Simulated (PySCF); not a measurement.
```xyz
26

Si    1.3502   -1.1489    0.7004
H     2.4138   -2.0511    1.2537
C     1.4753    0.5692    1.4716
Si    0.1457    1.7286    0.8006
H     0.2637    3.0858    1.4298
C     0.3511    1.8484   -1.0718
Si    0.2084    0.1552   -1.8933
H     0.3763    0.2759   -3.3798
C     1.5348   -0.9762   -1.1697
C    -1.4859   -0.5642   -1.4761
Si   -1.7267   -0.7335    0.3883
H    -3.0787   -1.3090    0.6928
C    -0.3641   -1.8494    1.0667
C    -1.5434    0.9732    1.1731
H     2.4731    0.9942    1.2638
H     1.3815    0.4919    2.5689
H    -0.4167    2.5248   -1.4865
H     1.3326    2.2953   -1.3079
H     1.4699   -1.9718   -1.6425
H     2.5342   -0.5724   -1.4075
H    -1.5981   -1.5526   -1.9552
H    -2.2754    0.0851   -1.8932
H    -0.4531   -2.8542    0.6177
H    -0.4925   -1.9717    2.1564
H    -1.6767    0.8919    2.2662
H    -2.3408    1.6415    0.8035
```

Geometry: PBE0-D3(BJ)/def2-SVP.

The calculation used PBE0/def2-SVPD, SCF density, gas phase (PySCF).

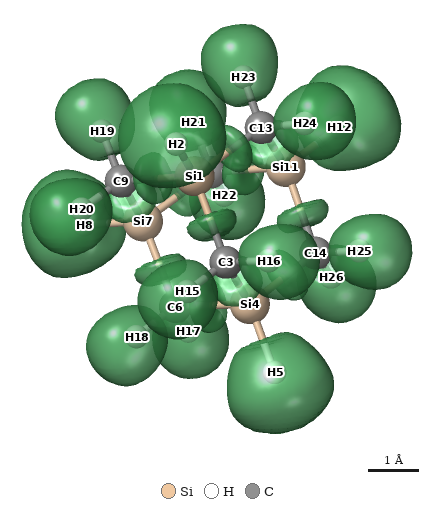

C6H16Si4. Isosurface of the ELF at 0.85 (green), seen across its widest extent. Only the valence region is drawn (cores and ρ < 0.01 e/Å³ removed).

Identify the bonds, lone pairs and shells in this picture.

Answer. At this value the surface marks out twelve regions between bonded C–Si atoms (shared pairs) and 16 regions around hydrogen nuclei.

Values along some short contacts:
C–Si (1.89 Å): the ELF peaks at about 0.95 between the atoms: a shared electron pair. C–H (1.10 Å): the ELF climbs to about 1 towards the hydrogen, as it does in any bond to H; a covalent bond by its length.

The TDDFT PBE0/def2-SVPD run behind this (26 atoms in its input) took 65 s on 2 threads of AMD EPYC 9R45, with a peak memory of 2.1 GiB. The host was shared, so the time is rough.
